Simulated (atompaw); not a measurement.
# Nb: generating and testing a PAW (atompaw) potential

Aim: build the potential from the settings below, then test how well it stands in for the atom: scattering, ghost states and the plane-wave cutoff that it needs.

Method: atompaw 4.2.0.5, LDA (PW92), scalar-relativistic.

## Step 1: The design

The settings as typed:

```
element                 : niobium (Nb, Z = 41)
type                    : PAW
frozen core             : [Kr]
valence charge          : 5
reference configuration : 4d4 5s0 5p1
partial waves           : 5s (bound, empty): rc 3.00 bohr; 5s channel at 0.75 Ry: rc 3.00 bohr; 5p (bound): rc 3.00 bohr; 5p channel at 0.15 Ry: rc 3.00 bohr; 4d (bound): rc 3.00 bohr; 4d channel at 0.3 Ry: rc 3.00 bohr
local potential         : vpsmatchnc scheme with l = 3 at -0.5 Ry, radius 3.00 bohr
core correction         : smooth core density matched at 2.80 bohr
augmentation charge     : sinc compensation charge, radius 2.55 bohr; PAW radius 3.00 bohr; waves and projectors: custom polynom2 7 10 vanderbiltortho
```

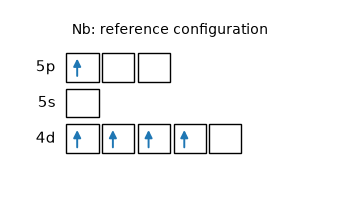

The outer shells as boxes. The arrows follow Hund's rule for the drawing; the calculation itself is spin-unpolarised.

An earlier all-electron run gives the scale for the radii.

All-electron outer shells of the reference configuration (LDA (PW92), scalar-relativistic, ld1.x):

| shell | level (eV) | outermost node (bohr) | outermost maximum (bohr) |
| --- | --- | --- | --- |
| 4s | -59.71 | 0.53 | 1.02 |
| 4p | -35.86 | 0.54 | 1.12 |
| 5s | -5.02 | 1.40 | 3.00 |
| 4d | -4.34 | 0.55 | 1.51 |
| 5p | -1.89 | 1.62 | 4.05 |

## Step 2: Generation

The input, Nb.input:

```
Nb 41
LDA-PW scalarrelativistic loggrid 1500 logderivrange -2 5 176
5 5 4 0 0 0
5 0 0
5 1 1
4 2 4
0 0 0
c
c
c
c
v
c
c
c
v
c
v
2
3.00 2.55 3.00 2.80
y
0.75
n
y
0.15
n
y
0.3
n
custom polynom2 7 10 vanderbiltortho sinc
3 -0.5 vpsmatchnc
3.00
3.00
3.00
3.00
3.00
3.00
PWSCFOUT
UPFDX 0.0125d0 UPFXMIN -7.d0 UPFZMESH 41.d0
END
```

On the command line:

```sh
$ atompaw < Nb.input > Nb.log
```

The output, the file Nb (summary file):

```text
 Completed calculations for Nb (AE)

 Exchange-correlation type: LDA, Perdew-Wang correlation

 Radial integration grid is logarithmic 
 r0 =   2.0915511E-04 h =   8.5753594E-03   n =      1500 rmax =   8.0000000E+01

 Scalar relativistic calculation

 AEatom converged in  32 iterations
   nz     =  41.00
   delta  =       1.643634211074E-14

 All Electron Orbital energies:         
  n  l      occupancy      energy
  1  0      2.0000000E+00 -1.3805309E+03
  2  0      2.0000000E+00 -1.9322428E+02
  3  0      2.0000000E+00 -3.2270493E+01
  4  0      2.0000000E+00 -4.3884119E+00
  5  0      0.0000000E+00 -3.6895282E-01
  2  1      6.0000000E+00 -1.7267708E+02
  3  1      6.0000000E+00 -2.5554647E+01
  4  1      6.0000000E+00 -2.6358124E+00
  5  1      1.0000000E+00 -1.3876368E-01
  3  2      1.0000000E+01 -1.4538330E+01
  4  2      4.0000000E+00 -3.1908665E-01

 Total energy
   Total                    :    -7630.86822328756352

 ---
 Completed calculations for Nb (SC)

 Exchange-correlation type: LDA, Perdew-Wang correlation

 Radial integration grid is logarithmic 
 r0 =   2.0915511E-04 h =   8.5753594E-03   n =      1500 rmax =   8.0000000E+01

 Scalar relativistic calculation

 SCatom converged in   4 iterations
   nz     =  41.00
   delta  =       3.399240387590E-15

 Valence Electron Orbital energies:         
  n  l      occupancy      energy
   5  0      0.0000000E+00 -3.6895282E-01
   5  1      1.0000000E+00 -1.3876368E-01
   4  2      4.0000000E+00 -3.1908665E-01

 Total energy
   Total                    :    -7630.86822328533617
   Valence                  :     -234.07630998250451

 PAW parameters: 
       lmax =            2
         rc =    3.0227674302038152     
        irc =         1118
   rc_shape =    2.5682602062665714     
    rc_vloc =    3.0227674302038152     
    rc_core =    2.8223362261513758     
   Vloc: VPS match (norm-conservation) with l= 3;e=  -5.0000E-01
   Projector type: improved polynomial pseudization + Vanderbilt ortho.
   Sinc^2 compensation charge shape zeroed at   2.5683E+00

 Number of basis functions     6
 No.   n  nodes  l      Energy         Cp coeff         Occ
  1    5    4    0   -0.3689528E+00  0.6651903E+02  0.0000000E+00
  2  999    5    0    0.7500000E+00  0.2020409E+01  0.0000000E+00
  3    5    3    1   -0.1387637E+00  0.2842302E+04  0.1000000E+01
  4  999    4    1    0.1500000E+00  0.3647398E+03  0.0000000E+00
  5    4    1    2   -0.3190866E+00 -0.1379488E+01  0.4000000E+01
  6  999    2    2    0.3000000E+00 -0.1784564E+01  0.0000000E+00

 Eigenvalues of overlap operator (in the basis of projectors):
    1        8.93483301E-02
    2        1.27133285E+00
    3        4.13382156E+00
    4        7.08921185E+01
    5        1.21598222E+03
    6        3.01252107E+04

 Orbital leakage outside PAW augmentation regions
   orb  is_core?  %out_of_sphere
   1 0    T           0.00
   2 0    T          -0.00
   3 0    T           0.00
   4 0    T           0.08
   5 0    F          63.55
   2 1    T           0.00
   3 1    T           0.00
   4 1    T           0.46
   5 1    F          87.32
   3 2    T           0.00
   4 2    F          17.56

 Summary of PAW energies
   Total valence energy     :   -234.07635725965795
   Smooth energy            :      3.74105306295242
   One center               :   -237.81741032261039
   Smooth kinetic           :      2.42141396687994
   Vloc energy              :     -0.26391077081940
   Smooth exch-corr         :     -1.37398692193107
   One-center xc            :   -227.64297608585392
```

Wall time 8.8 s (1 thread of Intel Xeon Platinum 8488C, shared host).

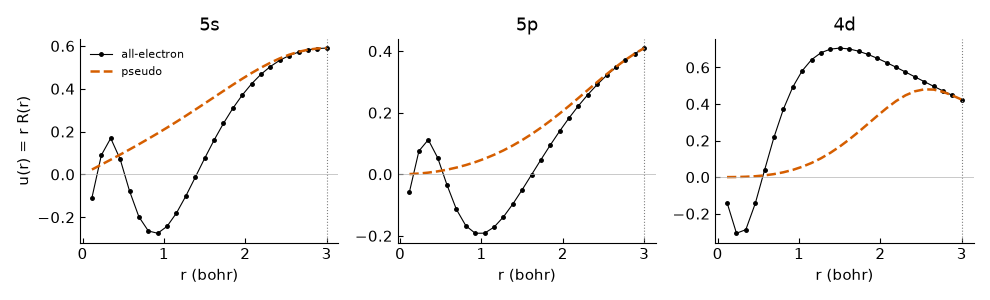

All-electron and pseudo partial waves (5s, 5p, 4d), with the matching radii dotted. The curves join 26 sampled radii, too few to resolve the innermost nodes.

## Step 3: Logarithmic derivatives

Taken from the files of the generation run. The phase is arctan(r·u′/u) with u = r·R, unwrapped, with energies in Ry. A pole is an energy at which the radial function vanishes at the test radius. The pseudo phase is shifted by a multiple of π to meet the all-electron one at the reference energy. Levels narrower than the energy grid can be missing from the poles. Where the grid stepped over a known ghost or core level, its pole and its step of π were put in at the level's energy. The last column is the largest difference on the grid between −1 and +1 Ry.

| channel | radius (bohr) | reference (Ry) | poles AE | poles PS | window around the reference with phases within 0.05 rad (Ry) | largest difference near zero (rad) |
| --- | --- | --- | --- | --- | --- | --- |
| s | 3.02 | -0.37 | 1.42 | 1.42 | below 3.4 | 0.000 |
| p | 3.02 | -0.14 | 2.40 | -0.15, 2.47 | -0.1 to 3.7 | 3.141 |
| d | 3.02 | -0.32 | 0.02, 4.29 | 0.02, 4.96 | below 1.5 | 0.002 |

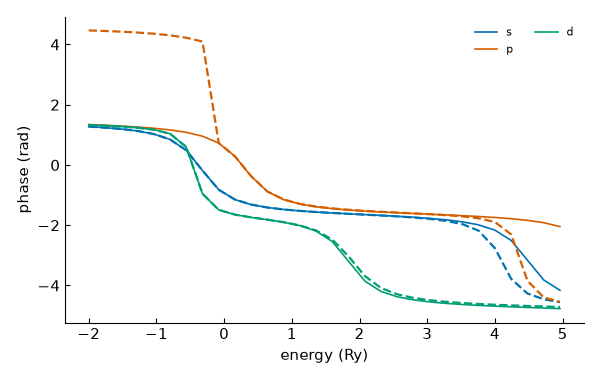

All-electron (solid) and pseudo (dashed) phases against energy.

## Step 4: Plane-wave convergence, by spherical Bessel functions

A separate test, outside the generator: the pseudo-atom's Hamiltonian at the reference potential is diagonalised in spherical Bessel functions j_l(qr) that vanish at 20 bohr, with q² up to the cutoff.

All-electron valence levels (Ry): 5s -0.3690, 5p -0.1388, 4d -0.3191. The lowest levels of each channel (Ry) by cutoff; the last column sums, over occupied levels, occupation times the distance from the level at 400 Ry. A positive value at high cutoff is not a bound level.

| cutoff (Ry) | s #1 | s #2 | p #1 | p #2 | d #1 | f #1 | Σ f·Δε (mRy) |
| --- | --- | --- | --- | --- | --- | --- | --- |
| 8 | -0.3693 | -0.1450 | -0.1387 | 0.0223 | -0.2997 | 0.0813 | 77.8 |
| 10 | -1.0810 | -0.3689 | -0.1387 | 0.0223 | -0.3109 | 0.0813 | 33.0 |
| 12 | -1.7097 | -0.3689 | -0.1387 | 0.0223 | -0.3156 | 0.0813 | 13.8 |
| 15 | -2.0692 | -0.3689 | -0.1388 | -0.0141 | -0.3162 | 0.0813 | 11.4 |
| 18 | -2.3014 | -0.3690 | -0.1388 | -0.0778 | -0.3171 | 0.0813 | 8.0 |
| 25 | -2.3911 | -0.3690 | -0.1388 | -0.1369 | -0.3184 | 0.0813 | 2.8 |
| 30 | -2.4157 | -0.3690 | -0.1455 | -0.1388 | -0.3185 | 0.0813 | 2.3 |
| 35 | -2.4267 | -0.3690 | -0.1488 | -0.1388 | -0.3189 | 0.0813 | 1.0 |
| 40 | -2.4295 | -0.3690 | -0.1496 | -0.1388 | -0.3189 | 0.0813 | 0.8 |
| 45 | -2.4298 | -0.3690 | -0.1500 | -0.1388 | -0.3189 | 0.0813 | 0.6 |
| 400 | -2.4300 | -0.3690 | -0.1501 | -0.1388 | -0.3191 | 0.0813 | 0.0 |

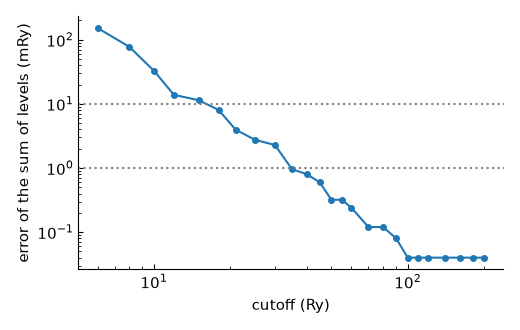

Occupation-weighted error of the valence levels against the cutoff; the dotted lines mark 10 and 1 mRy.

The sum stays within 10 mRy from 18 Ry and within 1 mRy from 35 Ry. The sum leaves out empty levels, which can need more. Ghost test: ghost states, bound below the all-electron valence or empty levels of the same l: s at -33.1 eV, p at -2.04 eV.

## Step 5: Summary of results

| quantity | value |
| --- | --- |
| cutoffs for 10 and 1 mRy, occupied levels | 18 Ry and 35 Ry |
| bound ghosts | s at -33.06 eV, p at -2.04 eV |
| largest phase difference near zero energy, channels read | 3.141 rad |
| lowest eigenvalue of the overlap (Bessel basis) | 0.560 (s) |
| share of valence orbitals outside the PAW sphere | 5s 64 %, 5p 87 %, 4d 18 % |
| UPF file | written |

What this shows: A bound ghost (s, p) makes it unfit for use: electrons can fall into a state that the atom doesn't have. It counts as soft on the atom at that tolerance, with 18 Ry needed at the looser tolerance. The slowest occupied level is 4d: taken alone it needs 21 Ry to come within 1 mRy, against 6 Ry or less for 5p. Of the channels read, p scatters worst near zero energy, by up to 3.14 rad. A step near π is an extra or missing state, not a misfit of shape. The pseudo curves have a pole with no partner nearby in the atom's: p at -0.15 Ry.
